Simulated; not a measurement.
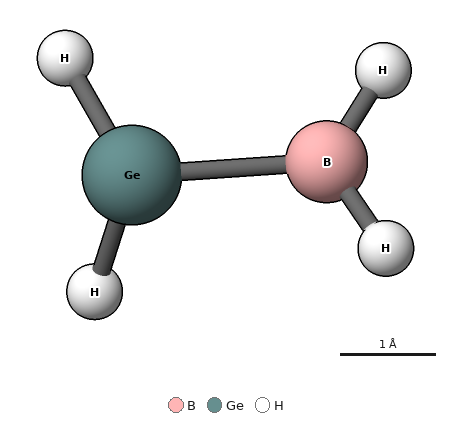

**Figure 1.** The structure as given in the input (ball-and-stick view, seen at a tilt). Sticks mark near contacts. Bond lengths as drawn: B–Ge 2.06 Å, B–H 1.19 Å and Ge–H 1.54 Å.

# Run report: GeBH4, geometry relaxation

GeBH4, multiplicity 2, computed with PBE0/def2-SVP, UKS.

Figures and captions count atoms from 1; the log counts them from 0 in places.

**The input**
```yaml
crystal:
  periodic: [false, false, false]
  atoms:
    - {symbol: B, position_ang: [0.007500, -1.219800, 0.268100]}
    - {symbol: Ge, position_ang: [0.048900, 0.786100, -0.183400]}
    - {symbol: H, position_ang: [-1.044400, -1.784600, 0.312800]}
    - {symbol: H, position_ang: [0.997700, -1.849300, 0.488600]}
    - {symbol: H, position_ang: [-0.601100, 1.019700, -1.562200]}
    - {symbol: H, position_ang: [1.452500, 1.413700, -0.210300]}
basis:
  gaussian:
    orbitals: def2-SVP
magnetization:
  spin_polarized: true
  initial_magnetization: 1
hamiltonian:
  xc: pbe0
relax: {}
```

Launch command:
```bash
dft run job.yaml --threads 1 --pin off --max-ram 3480MiB --events-out events.jsonl --progress --plain --runs-dir runs
```

**Output**
```
The last accepted step is kept in runs//last_step.txt (removed where the run ends without a failure and the disk answers)
Functional definition: PBE0
  name "PBE0"
  parameter a = 0.25
  parameter kappa = 0.804
  parameter beta = 0.06672455060314922
  exchange = (1 - a)*pbe_x(kappa = kappa, mu = beta*pi^2/3) + a*exact_x
  correlation = pbe_c(beta = beta)
724 factors; integrals over basis functions are off by at most 4.0e-4 eV
mean field evaluation 1: about -57239.2189 eV, gradient 1.8e1 eV
mean field evaluation 2: about -57238.3118 eV, gradient 2.2e1 eV
mean field evaluation 4: about -57241.5267 eV, gradient 8.9e-1 eV
mean field evaluation 8: about -57241.5419 eV, gradient 3.0e-2 eV
mean field evaluation 16: about -57241.5420 eV, gradient 8.4e-5 eV
mean field -57241.54195503 eV, -2103.5878671368 hartree, gradient 8.4e-5 eV, S^2 0.757043; 0 other end points of the search recorded, 0 dependent functions left out
the calculation of the forces begins
reference -57241.54197951 eV, -2103.5878680364 hartree; 21, 20 occupied and 45, 46 virtual orbitals, 724 factors
relax step   1: F+E_penalty+E_count = -57241.54195503 eV  Δ(F+E_penalty+E_count) = +0.000e0 eV  max|allowed force component| = 9.406e-1 eV/Å  Δτ_max = 0.0000 Å  (27 SCF iters, accepted)
these checks for a lower state are left out or cut short: starts, cluster_reference, orbital_swaps, neighbouring_geometries, increment
724 factors; integrals over basis functions are off by at most 4.0e-4 eV
mean field -57241.69697196 eV, -2103.5935639038 hartree, gradient 2.7e-5 eV, S^2 0.755671; 0 other end points of the search recorded, 0 dependent functions left out
the calculation of the forces begins
reference -57241.69699648 eV, -2103.5935648049 hartree; 21, 20 occupied and 45, 46 virtual orbitals, 724 factors
relax step   2: F+E_penalty+E_count = -57241.69697196 eV  Δ(F+E_penalty+E_count) = -1.550e-1 eV  max|allowed force component| = 5.396e-1 eV/Å  Δτ_max = 0.1476 Å  (30 SCF iters, accepted)
these checks for a lower state are left out or cut short: starts, cluster_reference, orbital_swaps, neighbouring_geometries, increment
724 factors; integrals over basis functions are off by at most 4.3e-4 eV
mean field -57241.76361927 eV, -2103.5960131474 hartree, gradient 2.8e-5 eV, S^2 0.753770; 0 other end points of the search recorded, 0 dependent functions left out
the calculation of the forces begins
reference -57241.76364399 eV, -2103.5960140556 hartree; 21, 20 occupied and 45, 46 virtual orbitals, 724 factors
relax step   3: F+E_penalty+E_count = -57241.76361927 eV  Δ(F+E_penalty+E_count) = -6.665e-2 eV  max|allowed force component| = 9.154e-1 eV/Å  Δτ_max = 0.1956 Å  (30 SCF iters, accepted)
these checks for a lower state are left out or cut short: starts, cluster_reference, orbital_swaps, neighbouring_geometries, increment
724 factors; integrals over basis functions are off by at most 4.0e-4 eV
mean field evaluation 32: about -57241.7510 eV, gradient 4.0e0 eV
mean field -57241.87337532 eV, -2103.6000466077 hartree, gradient 1.1e-5 eV, S^2 0.753167; 0 other end points of the search recorded, 0 dependent functions left out
the calculation of the forces begins
reference -57241.87339997 eV, -2103.6000475137 hartree; 21, 20 occupied and 45, 46 virtual orbitals, 724 factors
relax step   4: F+E_penalty+E_count = -57241.87337532 eV  Δ(F+E_penalty+E_count) = -1.098e-1 eV  max|allowed force component| = 9.085e-2 eV/Å  Δτ_max = 0.1273 Å  (30 SCF iters, accepted)
these checks for a lower state are left out or cut short: starts, cluster_reference, orbital_swaps, neighbouring_geometries, increment
724 factors; integrals over basis functions are off by at most 4.0e-4 eV
mean field -57241.87339225 eV, -2103.6000472297 hartree, gradient 1.6e-5 eV, S^2 0.753172; 0 other end points of the search recorded, 0 dependent functions left out
the calculation of the forces begins
reference -57241.87341692 eV, -2103.6000481365 hartree; 21, 20 occupied and 45, 46 virtual orbitals, 724 factors
relax step   5: F+E_penalty+E_count = -57241.87339225 eV  Δ(F+E_penalty+E_count) = -1.693e-5 eV  max|allowed force component| = 8.528e-2 eV/Å  Δτ_max = 0.0423 Å  (30 SCF iters, accepted)
these checks for a lower state are left out or cut short: starts, cluster_reference, orbital_swaps, neighbouring_geometries, increment
724 factors; integrals over basis functions are off by at most 4.0e-4 eV
mean field -57241.87529535 eV, -2103.6001171673 hartree, gradient 9.3e-6 eV, S^2 0.753165; 0 other end points of the search recorded, 0 dependent functions left out
the calculation of the forces begins
reference -57241.87532004 eV, -2103.6001180749 hartree; 21, 20 occupied and 45, 46 virtual orbitals, 724 factors
relax step   6: F+E_penalty+E_count = -57241.87529535 eV  Δ(F+E_penalty+E_count) = -1.903e-3 eV  max|allowed force component| = 3.292e-3 eV/Å  Δτ_max = 0.0212 Å  (26 SCF iters, accepted)
724 factors; integrals over basis functions are off by at most 4.0e-4 eV
mean field evaluation 64: about -57241.8753 eV, gradient 1.4e-3 eV
```

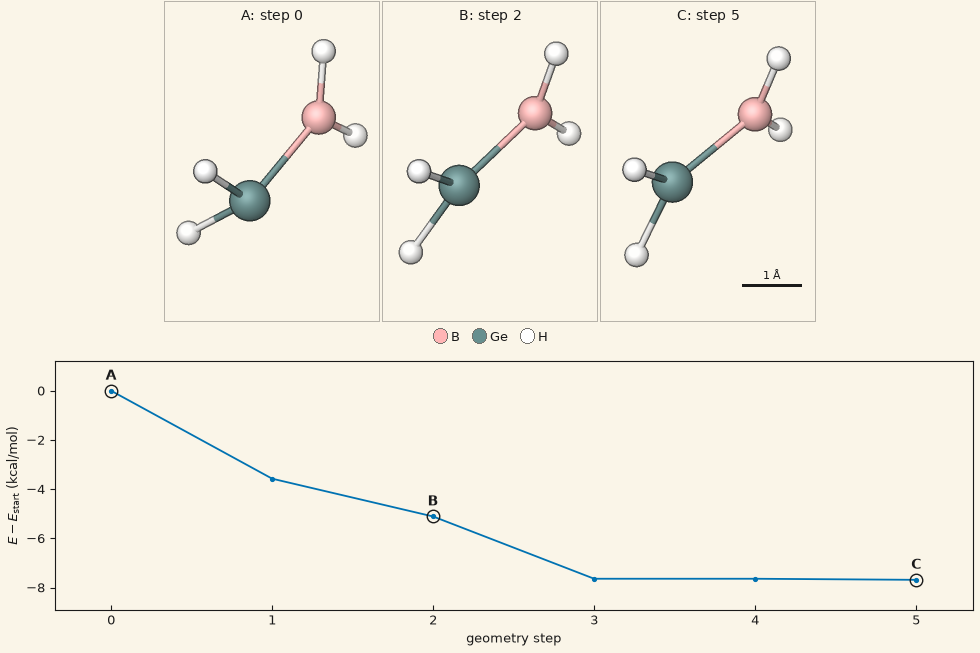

**Figure 2.** Frames of the relaxation (ball-and-stick view, seen at a tilt) above the curves, on which the letters mark them (the first geometry is step 0 here and step 1 in the log).

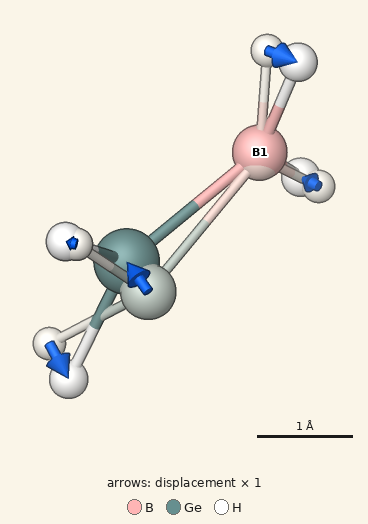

**Figure 3.** Start (faint) and end (solid) with the displacements as blue arrows, at true length (ball-and-stick view, seen at a tilt). The two geometries are laid on each other by the best rigid fit. Over 5 geometry steps the energy falls by 7.69 kcal/mol. Largest force component: 0.94 eV/Å at the start, 0.0033 eV/Å at the end. The largest move after the best rigid fit is that of H5, 0.45 Å. By element the largest moves are H 0.45 Å, Ge 0.42 Å, B 0.06 Å. Among the contacts that change: B1–Ge2 2.057 → 1.976 Å, B1–H3 1.195 → 1.206 Å, Ge2–H5 1.542 → 1.538 Å. Among the angles that change: B1–Ge2–H5 109.6° → 125.1°, B1–Ge2–H6 114.9° → 125.0°, Ge2–B1–H4 122.6° → 119.1°. (Atoms are counted from 1 in the order of the input.)

```
mean field -57241.87529535 eV, -2103.6001171673 hartree, gradient 9.3e-6 eV, S^2 0.753165; 1 other end points of the search recorded, 0 dependent functions left out
the calculation of the forces begins
reference -57241.87532004 eV, -2103.6001180749 hartree; 21, 20 occupied and 45, 46 virtual orbitals, 724 factors
Total energy: -57241.87532004 eV, -2103.6001180749 hartree
Atom 0 at     0.026317    -1.273188     0.259302 Å, force    -0.000214    -0.002797     0.003265 eV/Å
Atom 1 at     0.238944     0.546567    -0.481158 Å, force     0.000734    -0.002274     0.000839 eV/Å
Atom 2 at    -1.007034    -1.866567     0.073304 Å, force     0.000159     0.000094    -0.000252 eV/Å
Atom 3 at     0.933696    -1.761102     0.886376 Å, force    -0.000598    -0.000882    -0.001168 eV/Å
Atom 4 at    -0.825507     1.299029    -1.297259 Å, force     0.000411     0.002568    -0.001406 eV/Å
Atom 5 at     1.494685     1.421061    -0.326965 Å, force    -0.000492     0.003292    -0.001278 eV/Å
Dipole moment:     0.021728     0.187037    -0.076217 e Å
```

**Trajectory as extended XYZ (Å, eV, eV/Å), 6 frames, from step=1 to step=6**
```
6
Properties=species:S:1:pos:R:3:forces:R:3 step=1 energy=-57241.54196
B     0.0075   -1.2198    0.2681   -0.2568   0.5677  -0.0354
Ge    0.0489    0.7861   -0.1834    0.3333  -0.9406  -0.1877
H    -1.0444   -1.7846    0.3128   -0.2976  -0.1294  -0.0667
H     0.9977   -1.8493    0.4886    0.3675  -0.0147   0.1774
H    -0.6011    1.0197   -1.5622   -0.2216   0.2546   0.0553
H     1.4525    1.4137   -0.2103    0.0752   0.2624   0.0571
6
Properties=species:S:1:pos:R:3:forces:R:3 step=2 energy=-57241.69697
B    -0.0052   -1.2575    0.2777    0.1643   0.3709  -0.1301
Ge    0.1325    0.7024   -0.2581   -0.0092  -0.5395  -0.5105
H    -1.0644   -1.8342    0.2524   -0.0181   0.0670  -0.0512
H     1.0030   -1.8398    0.6087   -0.0728   0.0922   0.1565
H    -0.6913    1.1307   -1.5259    0.1341   0.0672   0.5041
H     1.4866    1.4642   -0.2412   -0.1983  -0.0577   0.0312
6
Properties=species:S:1:pos:R:3:forces:R:3 step=3 energy=-57241.76362
B     0.0274   -1.2976    0.2092    0.4544  -0.2134   0.8230
Ge    0.2016    0.5854   -0.3831   -0.3005   0.5217  -0.9154
H    -1.0577   -1.8358    0.1960    0.1573  -0.0155  -0.2106
H     0.9947   -1.8153    0.7976   -0.6194   0.2955  -0.4628
H    -0.7975    1.2739   -1.4456    0.6104  -0.3827   0.7861
H     1.4926    1.4552   -0.2604   -0.3022  -0.2057  -0.0203
6
Properties=species:S:1:pos:R:3:forces:R:3 step=4 energy=-57241.87338
B     0.0263   -1.2777    0.2560   -0.0084   0.0389   0.0166
Ge    0.2409    0.5392   -0.4827   -0.0137   0.0908  -0.0427
H    -1.0223   -1.8508    0.1058   -0.0111  -0.0449  -0.0245
H     0.9477   -1.7686    0.8550    0.0228  -0.0470   0.0389
H    -0.8105    1.2896   -1.3199   -0.0033  -0.0134   0.0203
H     1.4791    1.4341   -0.3007    0.0138  -0.0244  -0.0085
6
Properties=species:S:1:pos:R:3:forces:R:3 step=5 energy=-57241.87339
B     0.0277   -1.2681    0.2558   -0.0099   0.0192   0.0007
Ge    0.2391    0.5520   -0.4864   -0.0075  -0.0853   0.0386
H    -1.0043   -1.8626    0.0697   -0.0124  -0.0151  -0.0019
H     0.9331   -1.7523    0.8873    0.0138  -0.0138   0.0035
H    -0.8411    1.2903   -1.2955    0.0555   0.0435  -0.0001
H     1.5066    1.4065   -0.3172   -0.0395   0.0514  -0.0407
6
Properties=species:S:1:pos:R:3:forces:R:3 step=6 energy=-57241.87529
B     0.0263   -1.2732    0.2593   -0.0002  -0.0028   0.0033
Ge    0.2389    0.5466   -0.4812    0.0007  -0.0023   0.0008
H    -1.0070   -1.8666    0.0733    0.0002   0.0001  -0.0003
H     0.9337   -1.7611    0.8864   -0.0006  -0.0009  -0.0012
H    -0.8255    1.2990   -1.2973    0.0004   0.0026  -0.0014
H     1.4947    1.4211   -0.3270   -0.0005   0.0033  -0.0013
```

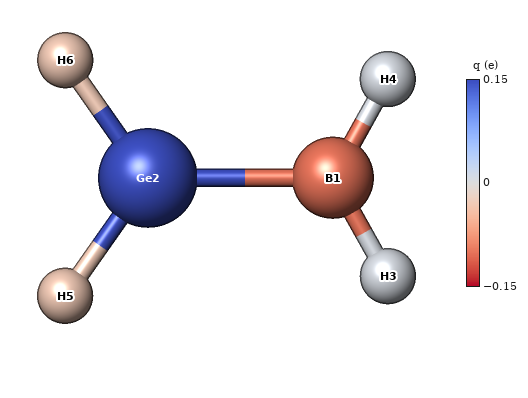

**Figure 4.** Mulliken charges, as the colour of each atom (ball-and-stick view, seen on its broad side; atoms are numbered from 1 in the order of the input). By element: B −0.10, Ge +0.15 and H −0.03 to +0.01 e.

**Summary**

- outcome: converged
- total energy: −2103.600118 hartree
- basis functions: 66
- largest force: 0.004 eV/Å
- ⟨S²⟩: 0.753
- SCF solution under orbital rotations: stable
- dipole moment: 0.98 D
- hardware: 1 thread of Arm Neoverse V2, 24 GiB of memory available, shared host
- wall time: 16 s
- peak memory: 0.16 GiB
